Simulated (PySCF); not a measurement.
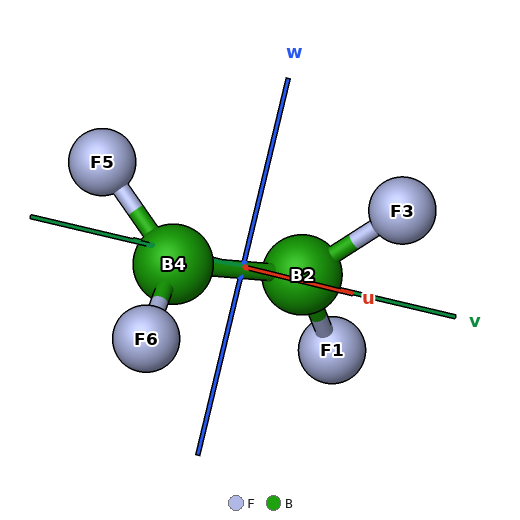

The lines u, v and w are the principal axes of the static dipole polarisability. Geometry: a frame of a GFN2-xTB molecular-dynamics simulation, not a minimum. Method: PBE0/def2-SVPD (PySCF 2.14.0).

### Along which axis is the molecule most polarisable, and along which least?

Most along v (nearly parallel to the B2–B4 bond), least along u.

### Give the three principal values.

u 26.2, v 31.4, w 27.6 bohr³; mean 28.4, anisotropy 4.7 bohr³.

Run time: the TDDFT PBE0/def2-SVPD run behind this (6 atoms in its input) needed 20 s (wall time) on one thread (processor not recorded).
